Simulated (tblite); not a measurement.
C2H3F2: geometry relaxation

C2H3F2, multiplicity 2, computed with GFN2-xTB geometry optimisation, gas phase (tblite 0.8.0).

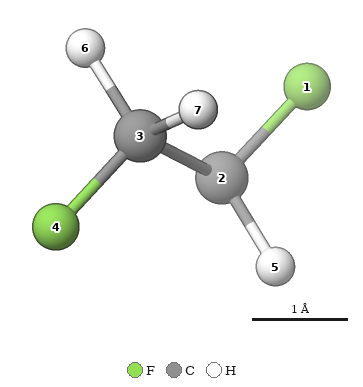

The starting structure (ball-and-stick view, seen at a tilt; atoms are numbered from 1 in the order of the input). Bond lengths as drawn: C–C 1.49 Å, C–F 1.35 to 1.36 Å and C–H 1.11 to 1.14 Å.

Input:
```
{"job": {"kind": "relax", "xc": "GFN2-xTB", "basis": "xTB"}, "charge": 0, "multiplicity": 2}
F      1.115600     1.189100    -0.709900
C      0.723900    -0.012100    -0.216500
C     -0.712700     0.017800     0.183900
F     -1.096700    -1.175200     0.673600
H      1.344400    -0.250400     0.706800
H     -1.354800     0.247500    -0.717100
H     -0.906100     0.818700     0.921900
```

The first line tells a small driver script what to run in tblite; the rest is the geometry in Å.

Machine: 1 CPU thread, shared host.

Run as:
```bash
OMP_NUM_THREADS=1 python <driver script> task.json out
```

The program's output:
```
step      E/eV     max force
  0    -412.93447    2.502
  1    -413.06031    1.325
  2    -413.10468    0.686
  3    -413.13356    0.570
  4    -413.15471    0.531
  5    -413.16674    0.575
  6    -413.17994    0.466
  7    -413.19127    0.368
  8    -413.20083    0.326
  9    -413.20688    0.207
 10    -413.20994    0.135
 11    -413.21146    0.122
 12    -413.21269    0.100
 13    -413.21375    0.088
 14    -413.21430    0.052
 15    -413.21450    0.039
 16    -413.21464    0.043
 17    -413.21474    0.029
 18    -413.21478    0.013
 19    -413.21479    0.010
```

Trajectory as extended XYZ (Å, eV, eV/Å), 20 frames, from step=0 to step=19:
```
7
Properties=species:S:1:pos:R:3:forces:R:3 step=0 energy=-412.93447
F     1.1156    1.1891   -0.7099    0.0000  -0.5200  -0.1720
C     0.7239   -0.0121   -0.2165    0.5390   0.9090   2.2680
C    -0.7127    0.0178    0.1839   -0.5570   0.5080  -1.7270
F    -1.0967   -1.1752    0.6736   -0.1800  -0.2780   0.3680
H     1.3444   -0.2504    0.7068   -0.1470  -0.1540  -1.4670
H    -1.3548    0.2475   -0.7171    0.3080  -0.2300   0.6150
H    -0.9061    0.8187    0.9219    0.0360  -0.2350   0.1160
7
Properties=species:S:1:pos:R:3:forces:R:3 step=1 energy=-413.06031
F     1.1156    1.1817   -0.7123    0.1650  -0.2620  -0.1980
C     0.7316    0.0009   -0.1841   -0.2480   0.7820   1.0410
C    -0.7206    0.0250    0.1592   -0.0490  -0.0160  -0.1980
F    -1.0993   -1.1792    0.6788   -0.0660   0.1740   0.0500
H     1.3423   -0.2526    0.6859    0.3120  -0.2750  -0.5330
H    -1.3504    0.2442   -0.7083   -0.0700  -0.0960  -0.0860
H    -0.9056    0.8153    0.9236   -0.0430  -0.3070  -0.0760
7
Properties=species:S:1:pos:R:3:forces:R:3 step=2 energy=-413.10468
F     1.1191    1.1747   -0.7170    0.2300  -0.0020  -0.2360
C     0.7279    0.0199   -0.1557   -0.4210   0.4910   0.2280
C    -0.7232    0.0261    0.1502   -0.0200  -0.0330   0.3510
F    -1.1012   -1.1763    0.6809   -0.0470   0.1580  -0.0240
H     1.3485   -0.2588    0.6705    0.5780  -0.3510   0.0460
H    -1.3510    0.2415   -0.7084   -0.1490  -0.0500  -0.3050
H    -0.9064    0.8082    0.9223   -0.1710  -0.2130  -0.0590
7
Properties=species:S:1:pos:R:3:forces:R:3 step=3 energy=-413.13356
F     1.1255    1.1705   -0.7245    0.2080   0.1300  -0.2310
C     0.7187    0.0408   -0.1332   -0.0840   0.1520  -0.0290
C    -0.7263    0.0273    0.1494   -0.1700   0.0280   0.3780
F    -1.1035   -1.1725    0.6823   -0.0390   0.0550  -0.0300
H     1.3633   -0.2695    0.6613    0.4830  -0.2860   0.0970
H    -1.3536    0.2387   -0.7135   -0.0790  -0.0470  -0.2540
H    -0.9105    0.8000    0.9209   -0.3190  -0.0320   0.0690
7
Properties=species:S:1:pos:R:3:forces:R:3 step=4 energy=-413.15471
F     1.1354    1.1689   -0.7362    0.1110   0.0670  -0.1250
C     0.7118    0.0624   -0.1104    0.2260  -0.0580  -0.1220
C    -0.7343    0.0299    0.1534   -0.1040   0.0940   0.1840
F    -1.1065   -1.1688    0.6834   -0.0450  -0.0720  -0.0110
H     1.3852   -0.2846    0.6523    0.2370  -0.1410  -0.0310
H    -1.3567    0.2348   -0.7217    0.0340  -0.0510  -0.1060
H    -0.9213    0.7926    0.9219   -0.4590   0.1620   0.2110
7
Properties=species:S:1:pos:R:3:forces:R:3 step=5 energy=-413.16674
F     1.1435    1.1681   -0.7457    0.0420  -0.0170  -0.0340
C     0.7115    0.0763   -0.0963    0.2490  -0.1400  -0.1090
C    -0.7406    0.0334    0.1581    0.0410   0.1190   0.0520
F    -1.1095   -1.1678    0.6841   -0.0240  -0.0880  -0.0170
H     1.4031   -0.2967    0.6445    0.0570  -0.0300  -0.1380
H    -1.3578    0.2313   -0.7285    0.1250  -0.0500   0.0270
H    -0.9366    0.7907    0.9264   -0.4900   0.2070   0.2190
7
Properties=species:S:1:pos:R:3:forces:R:3 step=6 energy=-413.17994
F     1.1535    1.1665   -0.7569   -0.0260  -0.1230   0.0630
C     0.7148    0.0894   -0.0827    0.1440  -0.1570  -0.0590
C    -0.7456    0.0395    0.1650    0.1630   0.1180  -0.0220
F    -1.1130   -1.1679    0.6844    0.0330  -0.0230  -0.0420
H     1.4244   -0.3108    0.6330   -0.1110   0.0740  -0.2280
H    -1.3565    0.2263   -0.7355    0.2250  -0.0340   0.1750
H    -0.9639    0.7924    0.9356   -0.4280   0.1440   0.1140
7
Properties=species:S:1:pos:R:3:forces:R:3 step=7 energy=-413.19127
F     1.1616    1.1632   -0.7652   -0.0580  -0.1700   0.1040
C     0.7195    0.0968   -0.0744   -0.0330  -0.1100  -0.0020
C    -0.7464    0.0466    0.1723    0.1820   0.0870  -0.0200
F    -1.1151   -1.1680    0.6833    0.0930   0.0590  -0.0530
H     1.4408   -0.3215    0.6201   -0.1760   0.1070  -0.2350
H    -1.3510    0.2216   -0.7385    0.2750   0.0020   0.2450
H    -0.9957    0.7965    0.9452   -0.2830   0.0230  -0.0390
7
Properties=species:S:1:pos:R:3:forces:R:3 step=8 energy=-413.20083
F     1.1670    1.1580   -0.7697   -0.0560  -0.1430   0.0810
C     0.7229    0.0989   -0.0708   -0.1870  -0.0240   0.0400
C    -0.7436    0.0540    0.1797    0.1080   0.0330   0.0270
F    -1.1147   -1.1669    0.6811    0.1300   0.0980  -0.0310
H     1.4507   -0.3278    0.6068   -0.1420   0.0650  -0.1610
H    -1.3411    0.2182   -0.7366    0.2500   0.0530   0.2030
H    -1.0275    0.8009    0.9522   -0.1040  -0.0820  -0.1580
7
Properties=species:S:1:pos:R:3:forces:R:3 step=9 energy=-413.20688
F     1.1690    1.1527   -0.7706   -0.0410  -0.0730   0.0220
C     0.7220    0.0983   -0.0697   -0.1950   0.0430   0.0560
C    -0.7401    0.0590    0.1853    0.0130  -0.0170   0.0700
F    -1.1118   -1.1648    0.6791    0.1230   0.0610   0.0130
H     1.4535   -0.3301    0.5965   -0.0740  -0.0080  -0.0680
H    -1.3301    0.2174   -0.7315    0.1620   0.0940   0.0750
H    -1.0490    0.8027    0.9537    0.0100  -0.0990  -0.1680
7
Properties=species:S:1:pos:R:3:forces:R:3 step=10 energy=-413.20994
F     1.1692    1.1487   -0.7709   -0.0360  -0.0160  -0.0240
C     0.7184    0.0991   -0.0676   -0.0840   0.0620   0.0550
C    -0.7383    0.0613    0.1890   -0.0390  -0.0430   0.0630
F    -1.1081   -1.1629    0.6786    0.0900  -0.0110   0.0510
H     1.4536   -0.3315    0.5898   -0.0410  -0.0530  -0.0130
H    -1.3216    0.2188   -0.7277    0.0760   0.1050  -0.0370
H    -1.0595    0.8018    0.9515    0.0340  -0.0440  -0.0960
7
Properties=species:S:1:pos:R:3:forces:R:3 step=11 energy=-413.21146
F     1.1691    1.1461   -0.7721   -0.0400   0.0100  -0.0410
C     0.7152    0.1020   -0.0636    0.0180   0.0490   0.0470
C    -0.7387    0.0618    0.1915   -0.0400  -0.0420   0.0160
F    -1.1049   -1.1622    0.6795    0.0580  -0.0610   0.0640
H     1.4539   -0.3340    0.5853   -0.0390  -0.0640   0.0060
H    -1.3162    0.2212   -0.7269    0.0300   0.0910  -0.0760
H    -1.0647    0.8003    0.9490    0.0130   0.0170  -0.0170
7
Properties=species:S:1:pos:R:3:forces:R:3 step=12 energy=-413.21269
F     1.1689    1.1439   -0.7746   -0.0460   0.0210  -0.0420
C     0.7128    0.1068   -0.0577    0.0790   0.0270   0.0340
C    -0.7399    0.0618    0.1938   -0.0160  -0.0250  -0.0310
F    -1.1015   -1.1626    0.6816    0.0320  -0.0770   0.0550
H     1.4547   -0.3383    0.5807   -0.0440  -0.0590   0.0150
H    -1.3113    0.2244   -0.7280    0.0060   0.0570  -0.0700
H    -1.0701    0.7992    0.9470   -0.0110   0.0560   0.0400
7
Properties=species:S:1:pos:R:3:forces:R:3 step=13 energy=-413.21375
F     1.1683    1.1420   -0.7784   -0.0470   0.0190  -0.0320
C     0.7116    0.1129   -0.0504    0.0860   0.0070   0.0190
C    -0.7414    0.0617    0.1958    0.0130   0.0040  -0.0500
F    -1.0977   -1.1642    0.6845    0.0150  -0.0510   0.0220
H     1.4558   -0.3443    0.5758   -0.0430  -0.0470   0.0200
H    -1.3062    0.2283   -0.7306   -0.0030   0.0110  -0.0360
H    -1.0768    0.7989    0.9461   -0.0210   0.0560   0.0580
7
Properties=species:S:1:pos:R:3:forces:R:3 step=14 energy=-413.21430
F     1.1673    1.1409   -0.7815   -0.0380   0.0120  -0.0200
C     0.7119    0.1171   -0.0454    0.0430   0.0020   0.0070
C    -0.7420    0.0619    0.1967    0.0250   0.0230  -0.0290
F    -1.0949   -1.1659    0.6865    0.0120  -0.0060  -0.0120
H     1.4562   -0.3492    0.5730   -0.0300  -0.0360   0.0220
H    -1.3029    0.2309   -0.7329   -0.0010  -0.0200  -0.0030
H    -1.0820    0.7996    0.9464   -0.0110   0.0250   0.0360
7
Properties=species:S:1:pos:R:3:forces:R:3 step=15 energy=-413.21450
F     1.1662    1.1408   -0.7831   -0.0250   0.0060  -0.0130
C     0.7127    0.1187   -0.0435    0.0060   0.0040   0.0020
C    -0.7418    0.0623    0.1968    0.0200   0.0240  -0.0040
F    -1.0935   -1.1665    0.6870    0.0130   0.0210  -0.0260
H     1.4558   -0.3518    0.5724   -0.0180  -0.0280   0.0200
H    -1.3015    0.2315   -0.7339    0.0030  -0.0280   0.0100
H    -1.0843    0.8002    0.9471    0.0010   0.0000   0.0110
7
Properties=species:S:1:pos:R:3:forces:R:3 step=16 energy=-413.21464
F     1.1650    1.1409   -0.7842   -0.0100   0.0020  -0.0070
C     0.7133    0.1195   -0.0427   -0.0160   0.0070  -0.0010
C    -0.7412    0.0630    0.1968    0.0080   0.0180   0.0140
F    -1.0925   -1.1665    0.6868    0.0140   0.0290  -0.0280
H     1.4551   -0.3538    0.5727   -0.0090  -0.0170   0.0140
H    -1.3008    0.2314   -0.7343    0.0040  -0.0250   0.0130
H    -1.0853    0.8007    0.9477    0.0100  -0.0130  -0.0050
7
Properties=species:S:1:pos:R:3:forces:R:3 step=17 energy=-413.21474
F     1.1638    1.1411   -0.7851    0.0040  -0.0030  -0.0020
C     0.7137    0.1201   -0.0422   -0.0210   0.0080   0.0000
C    -0.7406    0.0639    0.1968   -0.0030   0.0070   0.0190
F    -1.0914   -1.1660    0.6860    0.0100   0.0200  -0.0190
H     1.4541   -0.3554    0.5733   -0.0050  -0.0050   0.0040
H    -1.3002    0.2307   -0.7342    0.0030  -0.0150   0.0090
H    -1.0856    0.8009    0.9482    0.0120  -0.0130  -0.0100
7
Properties=species:S:1:pos:R:3:forces:R:3 step=18 energy=-413.21478
F     1.1633    1.1412   -0.7855    0.0100  -0.0040   0.0000
C     0.7136    0.1204   -0.0419   -0.0110   0.0070   0.0010
C    -0.7404    0.0644    0.1970   -0.0050   0.0010   0.0100
F    -1.0908   -1.1654    0.6854    0.0050   0.0040  -0.0080
H     1.4535   -0.3562    0.5737   -0.0060   0.0020  -0.0030
H    -1.3000    0.2301   -0.7341    0.0010  -0.0070   0.0030
H    -1.0855    0.8008    0.9482    0.0070  -0.0040  -0.0040
7
Properties=species:S:1:pos:R:3:forces:R:3 step=19 energy=-413.21479
F     1.1634    1.1411   -0.7857    0.0090  -0.0040   0.0000
C     0.7133    0.1208   -0.0417   -0.0020   0.0050   0.0020
C    -0.7404    0.0646    0.1972   -0.0030   0.0000   0.0010
F    -1.0906   -1.1652    0.6851    0.0020  -0.0040  -0.0020
H     1.4533   -0.3564    0.5736   -0.0070   0.0040  -0.0040
H    -1.2998    0.2298   -0.7339   -0.0020  -0.0030   0.0000
H    -1.0855    0.8007    0.9482    0.0020   0.0030   0.0030
```

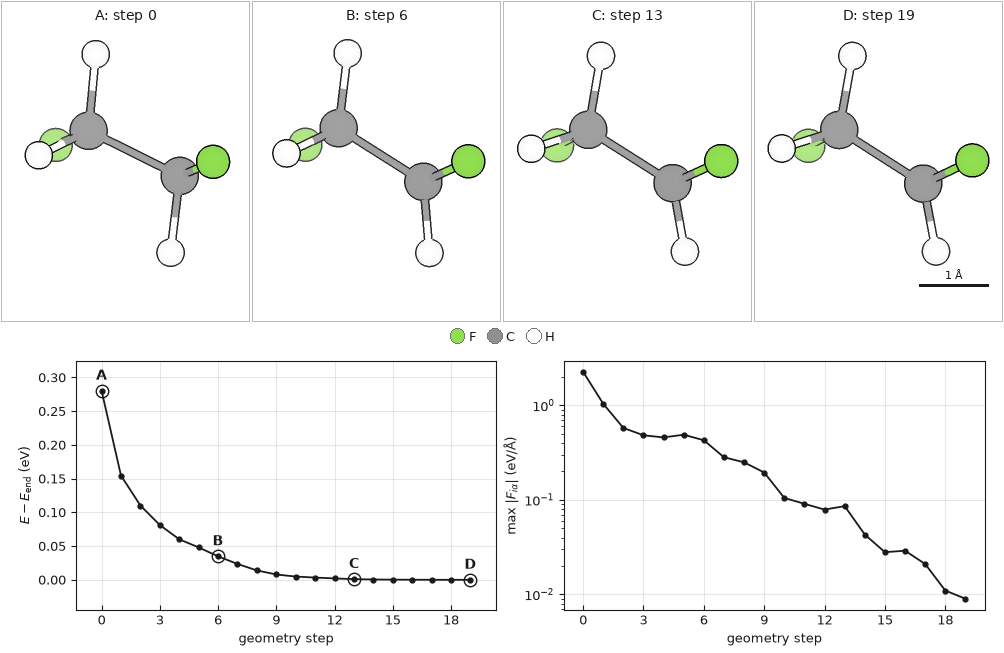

Frames of the relaxation (ball-and-stick view, seen at a tilt) above the curves, on which the letters mark them (steps are counted from 0).

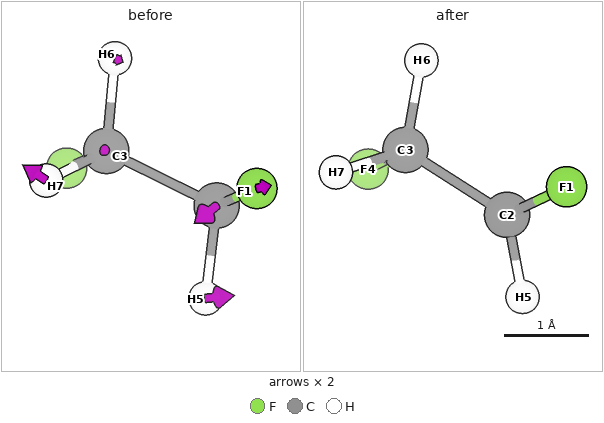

Before (left) and after (right) the relaxation, at one scale (ball-and-stick view, seen at a tilt). The pink arrows give the displacements, magnified 2 times. The atom that moves furthest after the best rigid fit is C2 (0.22 Å). Largest moves by element: C 0.22 Å, H 0.20 Å, F 0.10 Å. Distances before and after: C2–H5 1.138 → 1.074 Å, C3–H6 1.130 → 1.099 Å, C3–F4 1.346 → 1.369 Å, C2–C3 1.492 → 1.474 Å. Among the angles that change: C3–C2–H5 108.2° → 124.7°, F1–C2–H5 108.9° → 115.1°, F1–C2–C3 111.0° → 116.7°. After 19 geometry steps the energy has fallen by 0.280 eV. Largest force component: 2.3 eV/Å at the start, 0.009 eV/Å at the end. (Atoms are counted from 1 in the order of the input.)

Summary:

```tsv
quantity	value
outcome	converged
total energy	−413.2148 eV
peak memory	0.42 GiB
```

Cost: the GFN2-xTB geometry optimisation behind this (7 atoms in its input) took 0.06 s on one thread of Arm Neoverse V1. The machine was shared with other jobs, which can slow a run.
